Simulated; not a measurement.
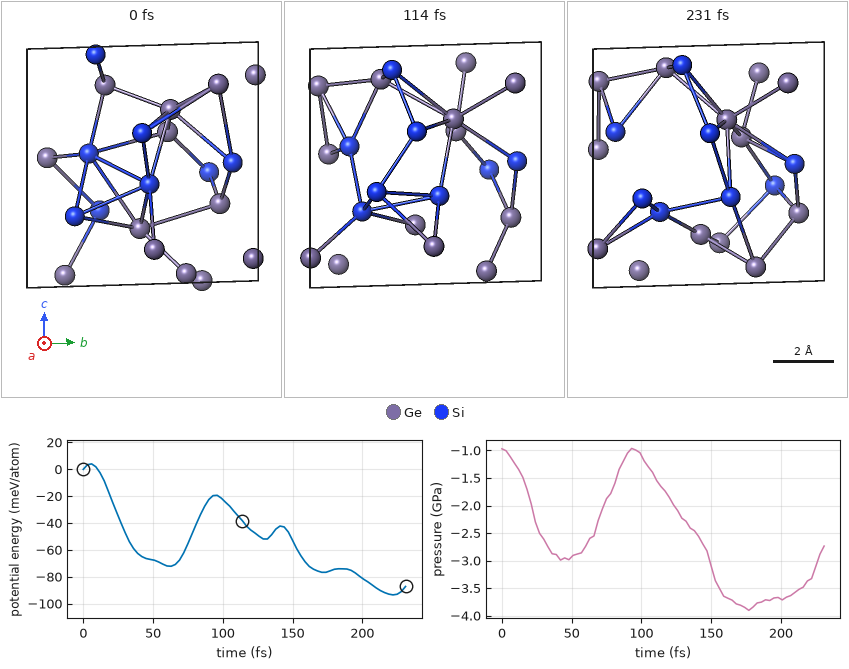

Molecular dynamics of an amorphous cell of composition Si$_{8}$Ge$_{13}$ (21 atoms in the cell), 231 fs long. It starts from the last geometry of an earlier run, with fresh velocities. Frames and the history of the run. The picture is a ball-and-stick view of the simulation cell, seen along the a axis. Atoms that leave the cell re-enter on the other side. Bonds to atoms that aren't drawn are left out.

These are results of DFT PBE, scalar-relativistic, plane waves, PAW, not measurements. Set-up: plane-wave cutoff 420 eV; k-point mesh 1 × 1 × 1; Fermi-Dirac smearing 0.103 eV; set temperature 1200 K; time step 3 fs.

### What happens in this trajectory?

Root-mean-square distances from the starting positions over the second half, with the common drift of all atoms taken out: Si 0.83 Å, Ge 0.59 Å. Against the typical shortest distance between atoms in the first frame, about 2.5 Å these are large excursions, but over 231 fs one can't yet tell strong vibration from the start of diffusion. Bond changes: 2 Si–Si bonds form between 81 fs and 150 fs; 2 Si–Si bonds break between 162 fs and 186 fs. The mean temperature in the second half is 1038 K (standard deviation 120 K). The potential energy still changes at the end, so equilibrium isn't shown. The potential energy in the second half lies on average 69.6 meV per atom below the first frame. The first frame is far from relaxed (forces up to 2.6 eV/Å), so much of the motion is the structure settling. The mean pressure there is −3.2 GPa.

Limits of the set-up: the periodic images lie only 7.6 Å apart, so the values are limited by the cell's size.

The run took 3.4 min on 2 threads of Arm Neoverse V2, on a shared host, peak memory 0.66 GiB.
